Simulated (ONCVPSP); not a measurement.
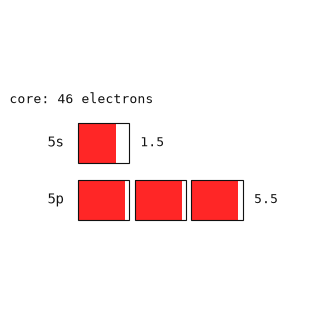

Figure 1. The valence shells of the reference configuration: a box for each of the 2l + 1 orbitals, shaded by the share of the shell that is filled, with the electron count at the right.

# Pseudopotential generation for I

System: iodine (I, Z = 53), core [Kr] 4d10, reference valence 5s1.5 5p5.5, valence charge 7.
Method: ONCV potential, PBE, scalar-relativistic, made with ONCVPSP 4.0.1.

**The input**
```
# ATOM AND REFERENCE CONFIGURATION
# atsym  z   nc   nv     iexc    psfile
  I 53.00    9    2        4      upf
#
#   n    l    f
    1    0    2.00
    2    0    2.00
    2    1    6.00
    3    0    2.00
    3    1    6.00
    3    2   10.00
    4    0    2.00
    4    1    6.00
    4    2   10.00
    5    0    1.50
    5    1    5.50
#
# PSEUDOPOTENTIAL AND OPTIMIZATION
# lmax
    2
#
#   l,   rc,      ep,       ncon, nbas, qcut
    0    1.80    0.00    4    8    4.40
    1    1.60    0.00    3    6    4.50
    2    1.90    0.39    4    8    5.60
#
# LOCAL POTENTIAL
# lloc, lpopt,  rc(5),   dvloc0
    1    5    1.60    0.00
#
# VANDERBILT-KLEINMAN-BYLANDER PROJECTORs
# l, nproj, debl
    0    1    3.70
    1    0    3.20
    2    2    2.50
#
# MODEL CORE CHARGE
# icmod, fcfact, rcfact
    3    5.00    1.40
#
# LOG DERIVATIVE ANALYSIS
# epsh1, epsh2, depsh
   -2.00    5.00    0.02
#
# OUTPUT GRID
# rlmax, drl
    6.00    0.01
#
# TEST CONFIGURATIONS
# ncnf
    4
# nvcnf
#   n    l    f
    2
    5    0    2.00
    5    1    5.00
#
    2
    5    0    2.00
    5    1    4.00
#
    2
    5    0    2.00
    5    1    3.00
#
    2
    5    0    2.00
    5    1    4.50
#
```

Hardware: 1 CPU thread, shared host.

Command:
```bash
oncvpsp.x < I.dat > I.out
```

**Log (extracts)**
```
ONCVPSP  (Optimized Norm-Conservinng Vanderbilt PSeudopotential)
scalar-relativistic version 4.0.1

#   n    l    f        energy (Ha)
    1    0    2.00    -1.2122051E+03
    2    0    2.00    -1.8731021E+02
    2    1    6.00    -1.6811531E+02
    3    0    2.00    -3.7825841E+01
    3    1    6.00    -3.1606442E+01
    3    2   10.00    -2.2294779E+01
    4    0    2.00    -6.6622173E+00
    4    1    6.00    -4.7133436E+00
    4    2   10.00    -1.8719694E+00
    5    0    1.50    -6.5310155E-01
    5    1    5.50    -2.7032775E-01

Reference configufation results
  iterations    25
  all-electron total energy (Ha)   -7.11620636D+03

Begin loop to  construct optimized pseudo wave functions
and semi-local pseudopoentials for all angular momenta

Calculating optimized projector #   1

 for l=   0

    Fraction of norm inside rc  0.446636
    Optimizing pswf for qcut=   4.41 a_B^-1,  ecut=   9.72 Ha
    Residual kinetic energy error=  3.61D-04 Ha
 ERROR pspot:  first pseudo wave function has node,          program will stop
 ERROR pspot: try changing psp parameters for this l
```

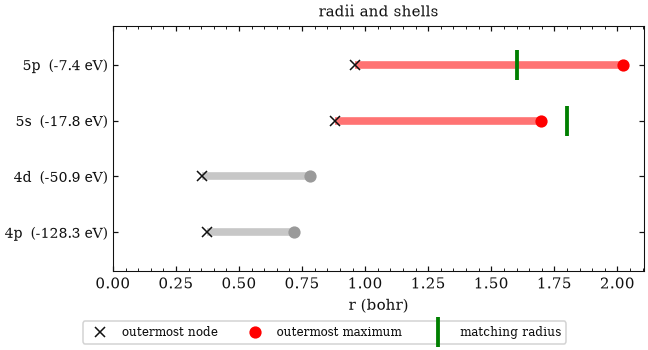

Figure 2. Outer shells of the all-electron reference atom: each bar runs from the outermost node (or the nucleus) to the outermost maximum of u(r); the tick is the radius chosen for the pseudo-wave. Shells without a tick have no pseudo-wave of their own. Levels, nodes and maxima are from ld1.x, scalar-relativistic.

- Radii against the shells: 5s: 1.80 bohr, outside the maximum; 5p: 1.60 bohr, between node and maximum.

**What the run reported**

```tsv
quantity	value
outcome	ended with an error
```

**Diagnosis**

The generator stopped with the message “ERROR pspot: first pseudo wave function has node, program will stop”. In words: the optimised pseudo-wave of the first projector has a node, so the radial equation cannot be inverted for a potential. It was at work on the s channel when it stopped.

The ONCVPSP run behind this lasted 0.19 s of wall time on one thread (processor not recorded).
